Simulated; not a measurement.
# I(V) of Al(100) / 4 layers LiH / Fe(100), part 2 of 3

How much leaks through the barrier in Al(100) / 4 layers LiH / Fe(100)?

unnamed code; plane-wave DFT, PBE+D3(BJ), PAW files, collinear spin; relaxation of a short slab with its lowest layers held; PAW set soft_1 (the session's first sound run).

So far. Step 2 (Relaxation of a short slab): The largest force component on a free atom ends at 0.028 eV/Å, under the tolerance of 0.03, after 18 steps.

## Step 3: The bias sweep

This step: plane-wave DFT, PBE, PAW files, collinear spin; density and current solved under bias between two reservoirs (Landauer), middle relaxed in a short slab, bulk layers laid on; PAW set soft_1.

System of this step: Al(100) / 4 layers LiH / Fe(100). The cell holds 36 atoms: 13 Al, 4 H, 4 Li and 15 Fe. Its edges and angles: a = 2.862 Å, b = 2.862 Å, c = 68.367 Å, α = 90.0°, β = 90.0°, γ = 90.0°. It derives from LiH and Al and Fe. Regions: left lead, 13 atoms (13 Al); barrier, 8 atoms (4 H and 4 Li); right lead, 15 atoms (15 Fe). Vacuum lies along c.

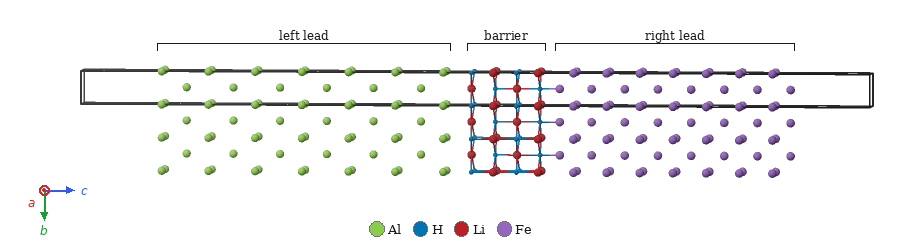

The cell of this step (aluminium green, hydrogen blue, lithium red, iron purple). 1×3×1 cells are drawn. Some periodic images of atoms are drawn too.

Contents of input.yaml:

```yaml
crystal:
  lattice:
    - [2.862347037, 0.0, 0.0]
    - [0.0, 2.862347037, 0.0]
    - [0.0, 0.0, 68.3667877647]
  atoms:
    - { symbol: Al, position: [0.0, 0.0, 0.1023888971] }
    - { symbol: Al, position: [0.5, 0.5, 0.131993696] }
    - { symbol: Al, position: [0.0, 0.0, 0.1615984948] }
    - { symbol: Al, position: [0.5, 0.5, 0.1912032937] }
    - { symbol: Al, position: [0.0, 0.0, 0.2208080925] }
    - { symbol: Al, position: [0.5, 0.5, 0.2504128914] }
    - { symbol: Al, position: [0.0, 0.0, 0.2800176903] }
    - { symbol: Al, position: [0.5, 0.5, 0.3096224891] }
    - { symbol: Al, position: [0.0, 0.0, 0.339227288] }
    - { symbol: Al, position: [0.5, 0.5, 0.3688320868] }
    - { symbol: Al, position: [0.0, 0.0, 0.3984368857] }
    - { symbol: Al, position: [0.5, 0.5, 0.4290159836] }
    - { symbol: Al, position: [0.0, 0.0, 0.4592504567] }
    - { symbol: H, position: [0.0, 0.0, 0.494852466] }
    - { symbol: Li, position: [0.5, 0.5, 0.4931146654] }
    - { symbol: H, position: [0.5, 0.5, 0.5233237071] }
    - { symbol: Li, position: [0.0, 0.0, 0.5225423777] }
    - { symbol: H, position: [0.0, 0.0, 0.5519661135] }
    - { symbol: Li, position: [0.5, 0.5, 0.5507353278] }
    - { symbol: H, position: [0.5, 0.5, 0.5799077407] }
    - { symbol: Li, position: [0.0, 0.0, 0.5794086341] }
    - { symbol: Fe, position: [0.5, 0.5, 0.6049505006], spin: 3.0 }
    - { symbol: Fe, position: [0.0, 0.0, 0.6242860472], spin: 3.0 }
    - { symbol: Fe, position: [0.5, 0.5, 0.6453110515], spin: 3.0 }
    - { symbol: Fe, position: [0.0, 0.0, 0.6663360557], spin: 3.0 }
    - { symbol: Fe, position: [0.5, 0.5, 0.68736106], spin: 3.0 }
    - { symbol: Fe, position: [0.0, 0.0, 0.7083860643], spin: 3.0 }
    - { symbol: Fe, position: [0.5, 0.5, 0.7294110686], spin: 3.0 }
    - { symbol: Fe, position: [0.0, 0.0, 0.7504360729], spin: 3.0 }
    - { symbol: Fe, position: [0.5, 0.5, 0.7714610772], spin: 3.0 }
    - { symbol: Fe, position: [0.0, 0.0, 0.7924860814], spin: 3.0 }
    - { symbol: Fe, position: [0.5, 0.5, 0.8135110857], spin: 3.0 }
    - { symbol: Fe, position: [0.0, 0.0, 0.83453609], spin: 3.0 }
    - { symbol: Fe, position: [0.5, 0.5, 0.8555610943], spin: 3.0 }
    - { symbol: Fe, position: [0.0, 0.0, 0.8765860986], spin: 3.0 }
    - { symbol: Fe, position: [0.5, 0.5, 0.8976111029], spin: 3.0 }
magnetization:
  spin_polarized: true
kpoints:
  mp_grid: { grid: [7, 7, 1] }
hamiltonian:
  xc: pbe
  pseudopotentials: { kind: paw, paw: { folder: soft_1 } }
scf:
  occupations: { method: fermi_dirac, width: 0.1 }
  max_iter: 80
output:
  current_voltage:
    leads: [[4, 6], [29, 31]]
    bias: [0.5, -0.5, 1.0, -1.0]
    kmesh: [20, 20]
    de: 0.036
    electrode_ends: [12, 21]
  write_potential: true
  write_density: true
  volumetric_format: npy
  elf: true
```

Started as:

```console
dft run input.yaml --threads 4 --pin off --max-ram 15360MiB --backend cpu --events-out ev --progress --plain --runs-dir out
```

Numbers of over 12 decimals in the logs are rounded to 6 here.

Log:

```text
[...]
Crystal: 36 atoms, lattice volume = 560.131 Å³
Basis set: ecut = 420 eV, 10945 PW (Γ)
Bands: 206, of which v1, the nominal top of the filled ones, is band 148 counted from 1 (147 counted from 0)
Symmetry: 8 space group operations
[...]
k-points: 10 of 49
[...]
Starting moments: Σ|m| = 45 μB on 15 of 36 sites
[...]
SCF iter   1: F=—  HF=-75076.710795 eV  |F-HF|=—  |Δ(HF+E_count)|=         —  Δρ=4.64e-2 (↑4.64e-2 ↓3.48e-2)  dr2=6.83e2  dr2_m=5.26e0  M=34.690 μB ∫|m|=35.376 μB  β_m=0.30  ethr=3.10e-3  ⟨swp⟩=9.6  Hψ=20195  notcnv=0  defer=107
[...]
SCF iter  19: F=-75077.797395 eV  HF=-75077.797395 eV  |F-HF|=7.23e-8  |Δ(HF+E_count)|=   5.27e-9  Δρ=7.58e-7 (↑4.64e-7 ↓7.58e-7)  dr2=7.35e-8  dr2_m=4.03e-10  M=34.866 μB ∫|m|=36.656 μB  ethr=1.19e-11  ⟨swp⟩=14.4  Hψ=19872  notcnv=0
SCF 1 converged in 19 iterations: F = -75077.797395 eV  dr2 = 7.35e-8
[...]
bias +0 V, iteration  1: dr2 3.33e-1 eV, mean Fermi level 8.2034 eV
bias +0 V, iteration  2: dr2 1.87e-1 eV, mean Fermi level 8.2034 eV
bias +0 V, iteration  3: dr2 2.28e-3 eV, mean Fermi level 8.1973 eV
bias +0 V, iteration  4: dr2 5.17e-4 eV, mean Fermi level 8.1995 eV
bias +0 V, iteration  5: dr2 8.10e-4 eV, mean Fermi level 8.1994 eV
bias +0 V, iteration  6: dr2 2.42e-4 eV, mean Fermi level 8.1995 eV
bias +0 V, iteration  7: dr2 2.42e-3 eV, mean Fermi level 8.1993 eV
bias +0 V, iteration  8: dr2 2.80e-4 eV, mean Fermi level 8.1993 eV
bias +0 V, iteration  9: dr2 1.13e-4 eV, mean Fermi level 8.1992 eV
bias +0 V, iteration 10: dr2 1.56e-5 eV, mean Fermi level 8.1995 eV
bias +0 V, iteration 11: dr2 4.88e-6 eV, mean Fermi level 8.1994 eV
bias +0 V, iteration 12: dr2 1.07e-5 eV, mean Fermi level 8.1994 eV
bias +0 V, iteration 13: dr2 2.30e-5 eV, mean Fermi level 8.1993 eV
bias +0 V, iteration 14: dr2 2.30e-5 eV, mean Fermi level 8.1995 eV
bias +0 V, iteration 15: dr2 5.22e-6 eV, mean Fermi level 8.1994 eV
bias +0 V, iteration 16: dr2 2.53e-6 eV, mean Fermi level 8.1994 eV
bias +0 V, iteration 17: dr2 6.33e-7 eV, mean Fermi level 8.1994 eV
bias +0 V, iteration 18: dr2 2.02e-7 eV, mean Fermi level 8.1994 eV
bias +0 V, iteration 19: dr2 7.86e-8 eV, mean Fermi level 8.1994 eV
bias +0.5 V, iteration  1: dr2 4.03e2 eV, mean Fermi level 8.3336 eV
bias +0.5 V, iteration  2: dr2 7.72e1 eV, mean Fermi level 8.2564 eV
bias +0.5 V, iteration  3: dr2 5.30e0 eV, mean Fermi level 8.2077 eV
bias +0.5 V, iteration  4: dr2 4.43e-2 eV, mean Fermi level 8.1877 eV
bias +0.5 V, iteration  5: dr2 7.94e-2 eV, mean Fermi level 8.1792 eV
bias +0.5 V, iteration  6: dr2 2.47e-1 eV, mean Fermi level 8.1939 eV
bias +0.5 V, iteration  7: dr2 1.79e-2 eV, mean Fermi level 8.1797 eV
bias +0.5 V, iteration  8: dr2 1.43e-2 eV, mean Fermi level 8.1824 eV
bias +0.5 V, iteration  9: dr2 3.69e-3 eV, mean Fermi level 8.1821 eV
bias +0.5 V, iteration 10: dr2 3.88e-4 eV, mean Fermi level 8.1827 eV
bias +0.5 V, iteration 11: dr2 1.26e-3 eV, mean Fermi level 8.1828 eV
bias +0.5 V, iteration 12: dr2 2.25e-4 eV, mean Fermi level 8.1824 eV
bias +0.5 V, iteration 13: dr2 6.86e-4 eV, mean Fermi level 8.1825 eV
bias +0.5 V, iteration 14: dr2 1.39e-4 eV, mean Fermi level 8.1829 eV
bias +0.5 V, iteration 15: dr2 2.11e-5 eV, mean Fermi level 8.1827 eV
bias +0.5 V, iteration 16: dr2 6.26e-6 eV, mean Fermi level 8.1828 eV
bias +0.5 V, iteration 17: dr2 1.24e-6 eV, mean Fermi level 8.1828 eV
bias +0.5 V, iteration 18: dr2 1.51e-7 eV, mean Fermi level 8.1828 eV
bias +0.5 V, iteration 19: dr2 1.00e-8 eV, mean Fermi level 8.1828 eV
bias -0.5 V, iteration  1: dr2 1.12e-2 eV, mean Fermi level 8.2156 eV
bias -0.5 V, iteration  2: dr2 6.00e-3 eV, mean Fermi level 8.2159 eV
[...]
bias -1 V, iteration  1: dr2 1.10e-2 eV, mean Fermi level 8.2322 eV
bias -1 V, iteration  2: dr2 5.21e-3 eV, mean Fermi level 8.2332 eV
bias -1 V, iteration  3: dr2 2.13e-3 eV, mean Fermi level 8.2337 eV
bias -1 V, iteration  4: dr2 1.58e-4 eV, mean Fermi level 8.2337 eV
bias -1 V, iteration  5: dr2 1.08e-4 eV, mean Fermi level 8.2344 eV
bias -1 V, iteration  6: dr2 4.82e-5 eV, mean Fermi level 8.2341 eV
bias -1 V, iteration  7: dr2 6.34e-6 eV, mean Fermi level 8.2342 eV
bias -1 V, iteration  8: dr2 4.83e-5 eV, mean Fermi level 8.2341 eV
bias -1 V, iteration  9: dr2 1.29e-5 eV, mean Fermi level 8.2342 eV
bias -1 V, iteration 10: dr2 1.58e-6 eV, mean Fermi level 8.2341 eV
bias -1 V, iteration 11: dr2 1.93e-7 eV, mean Fermi level 8.2342 eV
bias -1 V, iteration 12: dr2 3.57e-8 eV, mean Fermi level 8.2342 eV
transmission: 542 of 5412 steps passed
transmission: 1083 of 5412 steps passed
[...]
transmission: 5412 of 5412 steps passed
[...]
SCF converged after 19 iterations
Magnetization: 34.8661 μB (164.9330 up, 130.0670 down)
Absolute magnetization: 36.6577 μB (∫|ρ↑−ρ↓|, with the PAW one-centre terms)
[...]
Per-site moments (μB) at R_I (Å): [(-3.91584766344014e-5, 1.180718), (-3.175704621292298e-5, 1.180718), (-3.719732659021594e-5, 1.180718), (-4.683813628285326e-5, 1.180718), (-4.701625467815721e-5, 1.180718), (-4.418670229630714e-5, 1.180718), (-2.8679872755043305e-5, 1.180718), (-1.5721750299464686e-5, 1.180718), (1.0515406580056322e-5, 1.180718), (1.6538740157414972e-5, 1.180718), (1.4387235059345304e-5, 1.180718), [...]
Free energy (F): -75077.797395 eV
[...]
Internal energy: -75077.072524 eV  (E = F + TS)
E sigma→0 (E₀):  -75077.434960 eV
Entropy (-TS):   -0.724872 eV (-20.135 meV/atom)
Fermi energy:    8.200609 eV
[...]
--- Band table (eV; the first three rows and the last of 20) ---
  k-point 0 ↑: bands = [... 144 lower, 7.1818, 7.2505, 7.2614, 7.3577, 7.4533, 7.4533, 7.5042, 7.5047, ... 54 higher]
  k-point 1 ↑: bands = [... 144 lower, 7.1789, 7.2184, 7.2523, 7.2780, 7.2899, 7.4599, 7.4858, 7.5145, ... 54 higher]
  k-point 2 ↑: bands = [... 144 lower, 7.0374, 7.0429, 7.0505, 7.1300, 7.1474, 7.2263, 7.2369, 7.2440, ... 54 higher]
  k-point 9 ↓: bands = [... 144 lower, 9.3848, 9.3855, 9.6659, 9.6706, 9.6758, 9.7345, 9.8035, 9.8188, ... 54 higher]
--- Current–voltage curve ---
  leads      : [4, 6] from 7.00 to 27.24 and [29, 31] from 42.68 to 61.37 Å, reservoirs outside 19.88 and 49.48
  electrodes : end at 31.40 and 41.36 Å
  density    : 254 bands, filled at a thermal energy of 1.000e-1 eV; current at 300 K
  bias (V)   current (A)   every other point   every other energy   edges, levels   drop (V)   electrons moved   misfit (meV)   iterations
        +0      0.0000e0            0.0000e0             0.0000e0        0.0000e0     +0.000            0.00e0           48.3   19
      +0.5     5.0540e-7           5.4189e-7            5.0618e-7      5.2985e-11     +0.497           4.25e-3           48.5   19
      -0.5    -5.2711e-7          -5.3061e-7           -5.2780e-7       1.6398e-9     -0.491          -4.24e-3           48.6   13
        +1     9.8205e-7           1.0030e-6            9.8153e-7       1.4806e-9     +0.994           8.41e-3           48.3   16
        -1    -9.2815e-7          -9.1320e-7           -9.2696e-7       8.7259e-9     -0.986          -8.62e-3           49.2   12
  At 0 V the conductance is 1.1204e-6 S, 1.3675e13 S/m².
```

Elapsed: 66 min, on 4 threads of Arm Neoverse V1, shared host; peak memory 5 GiB.

Numbers from this step:

* free energy: -75077.7974 eV
* energy at zero smearing: -75077.4350 eV
* Fermi energy: 8.201 eV
* magnetization: 34.87 μB
* absolute magnetization: 36.66 μB
* conductance at 0 V: 1.37e13 S/m²
* conductance at 0 V per cell: 0.01446 G₀
* current at 0.5 V: 5.05e-7 A
* voltage drop at 0.5 V: 0.4974 V
* current at -0.5 V: -5.27e-7 A
* voltage drop at -0.5 V: -0.4905 V
* current at 1 V: 9.82e-7 A
* voltage drop at 1 V: 0.9945 V
* current at -1 V: -9.28e-7 A
* voltage drop at -1 V: -0.9862 V
* cell area: 8.193 Å²

Cell area 8.193 Å². The current through one cell by bias:

| bias (V) | I (μA) | current ampere up (μA) | current_ampere down (μA) |
| --- | --- | --- | --- |
| -1.000 | -0.928 | -0.854 | -0.0743 |
| -0.500 | -0.527 | -0.502 | -0.0247 |
| 0.000 | 0 | 0 | 0 |
| 0.500 | 0.505 | 0.479 | 0.0268 |
| 1.000 | 0.982 | 0.930 | 0.0518 |

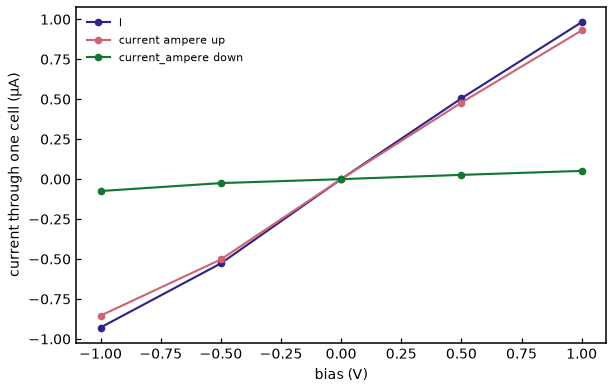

Current through one cell, plotted against bias.

Curves for up to five of the biases; the window between the two Fermi levels is ±V/2. Table of transmission per spin, zone mean, spin up by energy, zero at the mean Fermi level; read off at these points:

| energy (eV) | 0 V | 0.5 V | -0.5 V | 1 V | -1 V |
| --- | --- | --- | --- | --- | --- |
| -0.70 | - | - | - | 0.0131 | 0.00127 |
| -0.60 | - | - | - | 0.0133 | 0.00247 |
| -0.50 | - | 0.0275 | 0.00970 | 0.0156 | 0.00794 |
| -0.47 | - | 0.0334 | 0.0156 | 0.0169 | 0.00774 |
| -0.43 | - | 0.0216 | 0.0114 | 0.0293 | 0.00795 |
| -0.40 | - | 0.0199 | 0.0123 | 0.0179 | 0.00807 |
| -0.30 | - | 0.0197 | 0.0164 | 0.0179 | 0.00997 |
| -0.20 | 0.0218 | 0.0272 | 0.0204 | 0.0226 | 0.0135 |
| -0.18 | 0.0222 | 0.0388 | 0.0230 | 0.0201 | 0.0146 |
| -0.10 | 0.0253 | 0.0220 | 0.0216 | 0.0198 | 0.0190 |
| -0.07 | 0.0305 | 0.0222 | 0.0227 | 0.0194 | 0.0213 |
| 0.00 | 0.0257 | 0.0247 | 0.0257 | 0.0221 | 0.0221 |
| 0.10 | 0.0246 | 0.0258 | 0.0297 | 0.0242 | 0.0267 |
| 0.18 | 0.0271 | 0.0275 | 0.0358 | 0.0256 | 0.0294 |
| 0.20 | 0.0278 | 0.0277 | 0.0338 | 0.0261 | 0.0303 |
| 0.30 | - | 0.0296 | 0.0318 | 0.0285 | 0.0331 |
| 0.40 | - | 0.0311 | 0.0328 | 0.0343 | 0.0364 |
| 0.50 | - | 0.0335 | 0.0347 | 0.0329 | 0.0366 |
| 0.60 | - | - | - | 0.0348 | 0.0378 |
| 0.70 | - | - | - | 0.0375 | 0.0377 |

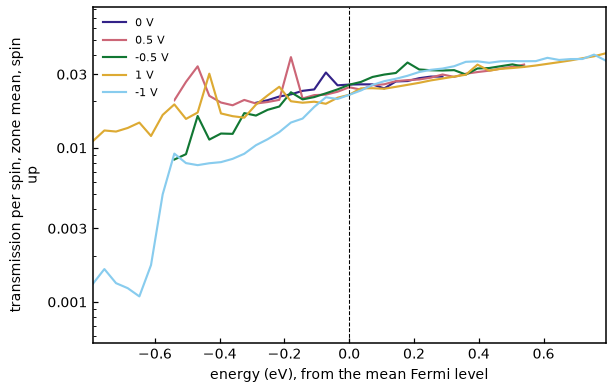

Transmission per spin, zone mean, spin up against energy.

Curves for up to five of the biases; the window between the two Fermi levels is ±V/2. Table of transmission per spin, zone mean, spin down by energy, zero at the mean Fermi level; read off at these points:

| energy (eV) | 0 V | 0.5 V | -0.5 V | 1 V | -1 V |
| --- | --- | --- | --- | --- | --- |
| -0.792 | - | - | - | 1.8e-4 | 2.9e-4 |
| -0.648 | - | - | - | 1.1e-4 | 2.9e-4 |
| -0.504 | - | 2.9e-4 | 0.00224 | 0.00104 | 9.4e-4 |
| -0.360 | - | 1.4e-4 | 0.00310 | 4.7e-4 | 0.00133 |
| -0.216 | 3.7e-4 | 0.00614 | 0.00218 | 6.2e-4 | 0.00254 |
| -0.072 | 4.0e-4 | 8.7e-4 | 0.00116 | 9.2e-4 | 0.00310 |
| -0.036 | 0.00123 | 8.0e-4 | 6.9e-4 | 0.00109 | 0.00302 |
| 0.000 | 0.00100 | 8.3e-4 | 4.2e-4 | 0.00134 | 0.00271 |
| 0.036 | 0.00298 | 8.7e-4 | 4.0e-4 | 0.00103 | 0.00250 |
| 0.072 | 0.00133 | 9.1e-4 | 3.1e-4 | 7.3e-4 | 0.00243 |
| 0.216 | 0.00101 | 0.00147 | 0.00198 | 0.00177 | 8.1e-4 |
| 0.360 | - | 0.00140 | 0.00119 | 0.00219 | 4.6e-4 |
| 0.504 | - | 0.00226 | 0.00134 | 0.00243 | 0.00239 |
| 0.648 | - | - | - | 0.00296 | 0.00174 |
| 0.792 | - | - | - | 0.00393 | 0.00229 |

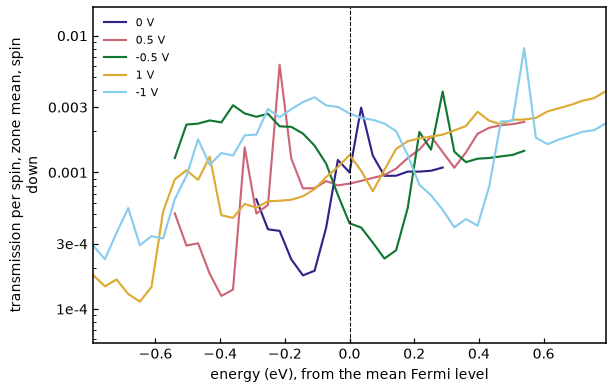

Transmission per spin, zone mean, spin down against energy.

The open channels of the leads at 0 V, zone mean by energy, zero at the Fermi level:

| energy (eV) | channels left up | channels_left down | channels right up | channels_right down |
| --- | --- | --- | --- | --- |
| -0.288 | 1.54 | 1.54 | 2.23 | 1.40 |
| -0.252 | 1.57 | 1.57 | 2.13 | 1.10 |
| -0.216 | 1.55 | 1.55 | 2.19 | 1.04 |
| -0.180 | 1.55 | 1.55 | 2.21 | 1.02 |
| -0.144 | 1.59 | 1.59 | 2.13 | 0.995 |
| -0.108 | 1.53 | 1.53 | 2.12 | 0.985 |
| -0.072 | 1.57 | 1.57 | 2.08 | 0.965 |
| -0.036 | 1.57 | 1.57 | 2.04 | 0.955 |
| 0.000 | 1.61 | 1.61 | 1.96 | 0.915 |
| 0.036 | 1.62 | 1.62 | 1.82 | 0.825 |
| 0.072 | 1.65 | 1.65 | 1.75 | 0.82 |
| 0.108 | 1.69 | 1.69 | 1.58 | 0.835 |
| 0.144 | 1.67 | 1.67 | 1.39 | 0.815 |
| 0.180 | 1.70 | 1.70 | 1.29 | 0.835 |
| 0.216 | 1.72 | 1.72 | 1.20 | 0.895 |
| 0.252 | 1.70 | 1.70 | 1.12 | 0.915 |
| 0.288 | 1.72 | 1.72 | 1.09 | 0.885 |

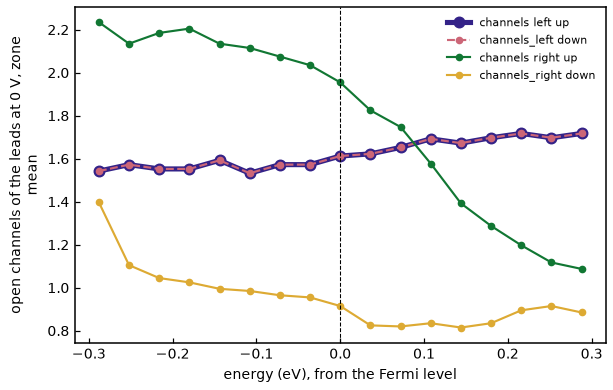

Open channels of the leads at 0 V, zone mean against energy.

[end of part 2 of 3]

[Logs are printed without paths, hosts, clocks, repeated set-up lines and the standing remarks that a program may print on its own settings, such as how far it seeks lower states.]

[Hosts, paths, dates, database ids (printed as entryN), source tags and the programs' standing remarks are cut or masked in the printed files.]
